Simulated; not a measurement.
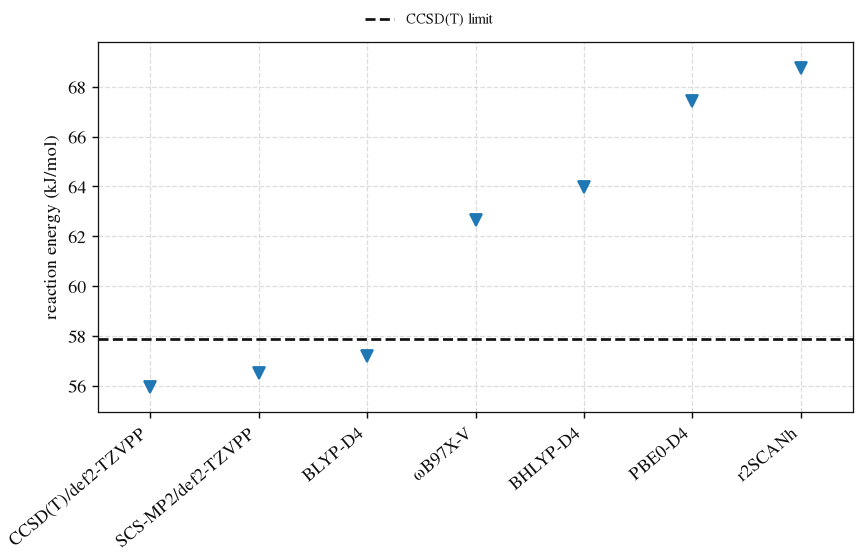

Electronic reaction energy of GaN₂H₅S ([NH2][Ga]([NH2])[SH]) + C₂H₇N (CNC) → C₂H₁₀GaN₃ (C[N](C)[Ga]([NH2])[NH2]) + H₂S (S) (SMILES in brackets) at several levels (functionals in def2-TZVPP unless a basis is named), isolated molecules at PBE0-D4 triple-zeta geometries, minima by their frequencies, no zero-point or thermal terms. The line is frozen-core CCSD(T) at the basis limit (MP2 extrapolated from triple and quadruple zeta, plus CCSD(T) less MP2 in a smaller set). No dispersion term is added to r2SCANh. The distance of CCSD(T)/def2-TZVPP and SCS-MP2/def2-TZVPP to the limit includes basis error.

Q: What do zero-point energy and temperature add?

A: Zero-point change −13.1 kJ/mol; at 298.15 K and 1 bar the CCSD(T) limit plus thermal terms gives an enthalpy of reaction of 47.9 and a free energy of 49.3 kJ/mol (harmonic PBE0-D4 modes, ideal gas).

Q: Which level comes closest to the line (CCSD(T) limit), and which misses most?

A: Closest BLYP-D4 (57.2 kJ/mol), against 57.9 kJ/mol; farthest r2SCANh (68.8 kJ/mol).

Note: no scalar relativity up to krypton; outer-core shells are correlated without core-valence functions, which makes the correlated values less sure; one conformer of each flexible molecule.
